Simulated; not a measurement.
# SnH5CN2Cl3 (CH(NH2)2SnCl3): the gap up the ladder of methods, part 2 of 2

What gap does each level of theory give for SnH5CN2Cl3 (CH(NH2)2SnCl3), and in what time?

Density functionals, hybrids and G0W0, plane waves, PAW. Known limits of the many-body steps: finite bands, screening cutoff and k mesh; no spin-orbit coupling in G0W0.

So far. Step 4 (HSE06 on the 4×4×4 mesh): Over mesh and listed points the gap is 3.071 eV, direct, at k = (0.500, 0.500, 0.500). HSE06 against PBE: 3.071 − 2.351 = +0.720 eV, with the same mesh, files and cutoff, and both edges at the same k points. Step 5 (G0W0@PBE, 4×4×4 mesh, 807 empty bands, screening to 150 …): Over 33 of 36 irreducible mesh points the G0W0 gap is 3.861 eV, direct, at k = (-0.500, -0.500, -0.500). The PBE gap of this run on the mesh is 2.351 eV.

The structure was built from a prototype and need not be the compound's stable phase.

In doubt: masses and optical values from hybrid runs of this build are listed as unsure (step 6), which bears on the screening that GW takes from such a start.

## 6. G0W0@HSE06, 4×4×4 mesh, 375 empty bands, screening to 90 eV

This step: G0W0 on HSE06, plane waves, PAW.

input.yaml

```yaml
crystal:
  lattice:
    - [5.7534106094, 0.0565224382, 0.5406424778]
    - [0.0565224382, 5.90242698, -0.0568665485]
    - [0.5406424778, -0.0568665485, 5.7531585966]
  atoms:
    - { symbol: C, position: [-0.0191334501, 0.9431655685, 0.0184933553] }
    - { symbol: H, position: [-0.0739214706, 0.7735878585, 0.0726635793] }
    - { symbol: "N", position: [0.8811961059, 0.0386980002, 0.8576262367] }
    - { symbol: "N", position: [0.1416099037, 0.0379622342, 0.1189826655] }
    - { symbol: H, position: [0.7609904345, 0.9535642949, -0.2176228289] }
    - { symbol: H, position: [0.2163219181, 0.9521680437, 0.2390893465] }
    - { symbol: H, position: [0.9293553354, 0.1943144251, 0.7901437977] }
    - { symbol: H, position: [0.2096843313, 0.1934640174, 1.071221361] }
    - { symbol: Sn, position: [0.4858416495, 0.492158811, 0.5139655596] }
    - { symbol: Cl, position: [0.4401893673, 0.5023865847, -0.0302046197] }
    - { symbol: Cl, position: [0.4967408958, -0.068976636, 0.5034459874] }
    - { symbol: Cl, position: [0.0299730751, 0.5030263699, 0.5592068357] }
kpoints:
  mp_grid: { grid: [4, 4, 4] }
hamiltonian:
  xc: hse06
scf:
  occupations: { method: fixed }
gw:
  n_empty_bands: 375
  ecut_chi: 90
  qp_bands: [v4, c4]
  qp_kpoints: band_edges
  screening: { model: contour_deformation }
```

The run is started by

```
$ dft run input.yaml --threads 3 --pin off --max-ram 92160MiB --backend cuda --events-out ev --progress --plain --runs-dir out --devices 1 --max-vram 13GiB  # rebuilt from the run's record
```

Numbers of over 12 decimals in the logs are rounded to 6 here.

The program printed:

```text
GPUs: using 1 of 1 available (devices: 1).
[...]
GPU FFT provider: cuFFT
GPU libraries: cuBLAS 13.8.2, cuFFT 12.4.0, cuSOLVER 12.3.4
Crystal: 12 atoms, lattice volume = 193.606 Å³
Basis set: ecut = 420 eV, 3787 PW (Γ)
Bands: 39, of which v1, the nominal top of the filled ones, is band 27 counted from 1 (26 counted from 0)
Symmetry: 1 space group operations
[...]
k-points: 36 of 64 (time reversal used)
[...]
0    30      7.8664    -7.3122    -3.6069   -11.5007  0.8035     8.4546     8.4480  root
     0    31      8.3090    -8.6854    -3.8399   -13.1904  0.7875     8.9840     8.9739  root
[...]
35    28      4.8700    -6.9964    -3.0921   -10.6174  0.8302     5.4017     5.3988  root
    35    29      5.1061    -7.6247    -3.1374   -11.3184  0.8274     5.6658     5.6624  root
    35    30      5.5095    -8.2527    -3.2201   -12.0886  0.8288     6.1295     6.1253  root
    35    31      6.2088    -8.4229    -3.5085   -13.3200  0.8235     7.6205     7.5973  root
[key lines of the parts left out:]
Free energy (F): -10373.749021 eV
Fermi energy:    1.799038 eV
```

Run time: 4.1 min. Hardware: 1 × NVIDIA H100 80GB HBM3 (shared by 6 runs) with 3 threads of AMD EPYC 7R13 (Zen 3), shared host; peak memory 3.5 GiB.

Numbers from this step:

* bands summed: 402
* RPA ε∞ on this mesh (eigenvalues): 2.644, 2.980, 3.196
* plane waves in the screening matrix: 391
* G0W0 gap over the corrected points: 4.182 eV
* k of the valence top: -0.5, -0.5, -0.5
* k of the conduction bottom: -0.5, -0.5, -0.5
* starting gap on the mesh: 3.071 eV
* Z at the valence top: 0.8119
* Z at the conduction bottom: 0.8302
* least direct G0W0 gap over the corrected points: 4.182 eV

Over 24 of 36 irreducible mesh points the G0W0 gap is 4.182 eV, direct, at k = (-0.500, -0.500, -0.500). The HSE06 gap of this run on the mesh is 3.071 eV. The two states that bound the G0W0 gap lie that far apart at the start, so the correction of the gap is 4.182 − 3.071 = +1.111 eV. G0W0@HSE06 against G0W0@PBE with 834 bands: 4.182 − 3.861 = +0.321 eV. The runs also differ in empty bands (807 and 375) and screening cutoff (eV) (150.0 and 90), so how much of this comes from the start alone is not known.

## 7. All levels together

Each gap is the least one over the points named; times are wall times on shared hosts, not benchmarks. A G0W0 time includes the run's own self-consistent start. Runs with listed points see these and the mesh alone, so an edge that moves elsewhere is missed. Rows marked * are further runs, not shown as steps, whose inputs differ from the G0W0 step on the same start in the columns given; solver thresholds can differ too. Symmetry makes (0.500, 0.500, 0.500) and (-0.500, -0.500, -0.500) one point.

```csv
level,mesh,"files, cutoff","bands summed, screening",points,gap (eV),valence top,conduction bottom,least direct gap (eV),time
PBE,4×4×4,"soft_2 PAW, 420 eV",-,mesh and path,2.351,"(0.500, 0.500, 0.500)","(0.500, 0.500, 0.500)",2.351,9.9 s
PBE+SOC,4×4×4,"soft_2 PAW, 420 eV",-,mesh and listed points,2.240,"(0.500, 0.500, 0.500)","(0.500, 0.500, 0.500)",2.240,9.4 s
HSE06,4×4×4,"soft_2 PAW, 420 eV",-,mesh and listed points,3.071,"(0.500, 0.500, 0.500)","(0.500, 0.500, 0.500)",3.071,46 s
G0W0@PBE*,4×4×4,"soft_2 PAW, 420 eV","231, 60 eV",all 36 irreducible mesh points,3.683,"(-0.500, -0.500, -0.500)","(-0.500, -0.500, -0.500)",3.683,76 s
G0W0@PBE,4×4×4,"soft_2 PAW, 420 eV","834, 150 eV",33 of 36 irreducible mesh points,3.861,"(-0.500, -0.500, -0.500)","(-0.500, -0.500, -0.500)",3.861,5.7 min
G0W0@HSE06,4×4×4,"soft_2 PAW, 420 eV","402, 90 eV",24 of 36 irreducible mesh points,4.182,"(-0.500, -0.500, -0.500)","(-0.500, -0.500, -0.500)",4.182,4.1 min
```

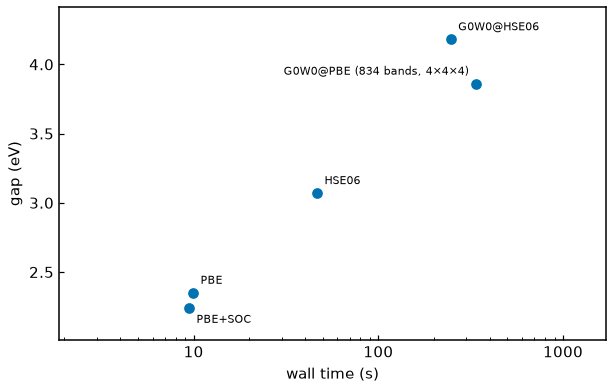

Gap against wall time for the runs shown as steps.

## 8. Outcome

* PBE, over mesh and path: 2.351 eV
* PBE+SOC, over mesh and listed points: 2.240 eV
* HSE06, over mesh and listed points: 3.071 eV
* G0W0@PBE (834 bands, 4×4×4), over 33 of 36 irreducible mesh points: 3.861 eV
* G0W0@HSE06, over 24 of 36 irreducible mesh points: 4.182 eV
* known limits: finite bands, screening cutoff and k mesh; no spin-orbit coupling in G0W0

**Reading.** The rows run from 2.240 eV (PBE+SOC) to 4.182 eV (G0W0@HSE06). They differ in bands and screening cutoff of G0W0 and the points over which the gap was sought as well as in level, so only pairs that share these are like for like. PBE+SOC against PBE: 2.240 − 2.351 = −0.111 eV, with the same mesh, set of files (read in its fully relativistic form for the spin-orbit run) and cutoff, and both edges at the same k points. The spin-orbit run sees mesh and listed points alone, so its gap is an upper bound: the coupling can move an edge off these points, the more so as this crystal has no centre of inversion, and the change over the zone, its sign included where it is small, is not known. HSE06 against PBE: 3.071 − 2.351 = +0.720 eV, with the same mesh, files and cutoff, and both edges at the same k points. G0W0@PBE (834 bands, 4×4×4) moves the gap of its own start on the mesh by 3.861 − 2.351 = +1.510 eV, between the same two levels. Both edges that PBE shows over mesh and path lie at k points where levels were corrected. Levels at other points were not corrected, so a lower G0W0 gap elsewhere in the zone is not ruled out. G0W0@HSE06 moves the gap of its own start on the mesh by 4.182 − 3.071 = +1.111 eV, between the same two levels. Both edges that HSE06 shows over mesh and listed points lie at k points where levels were corrected. Levels at other points were not corrected, so a lower G0W0 gap elsewhere in the zone is not ruled out. What spin-orbit coupling does to the G0W0 levels was not computed, so no sum with the G0W0 gap is formed. For G0W0@PBE: from 231 bands and 60 eV to 834 bands and 150 eV the gap moves by 3.861 − 3.683 = +0.178 eV; bands and screening cutoff rise together, so their parts are not told apart. Two runs can't test a law of convergence, so the limit is not known. The other G0W0 rows are shown at one basis each (402 bands), so their distance from the limit is not known here. The G0W0 runs are scalar-relativistic. No pair of G0W0 runs that differ in the mesh alone is shown (4×4×4 is a supercell whose nearest images lie 23 Å apart), so the error from the mesh is not known here. G0W0 is shown with one set of atomic data (soft_2 PAW), so the error from the files is not known here.

[Paths, hosts, dates, memory and timing lines, banners, echoed tables and standing remarks are left out of the program output.]

[Logs are printed without paths, hosts, clocks, repeated set-up lines and the standing remarks that a program may print on its own settings, such as how far it seeks lower states.]

[Runs of the session that timed out or met a known fault of the program may be left out.]

[Cells called generated may have been cut or substituted from an entry of the Crystallography Open Database or the Materials Project.]

[Hosts, paths, dates, database ids (printed as entryN), source tags and the programs' standing remarks are cut or masked in the printed files.]

[Where an RPA ε∞ is given, it is that of the G0W0 mesh and is not shown converged in it. Names of k-points follow the symmetry that the program found, which can be lower than the space group named. Band edges on a path are those of the sampled points; other points can move an edge, and change direct to indirect where valleys lie close.]

[Hybrid gaps are those of their k-mesh and are not shown converged in it.]
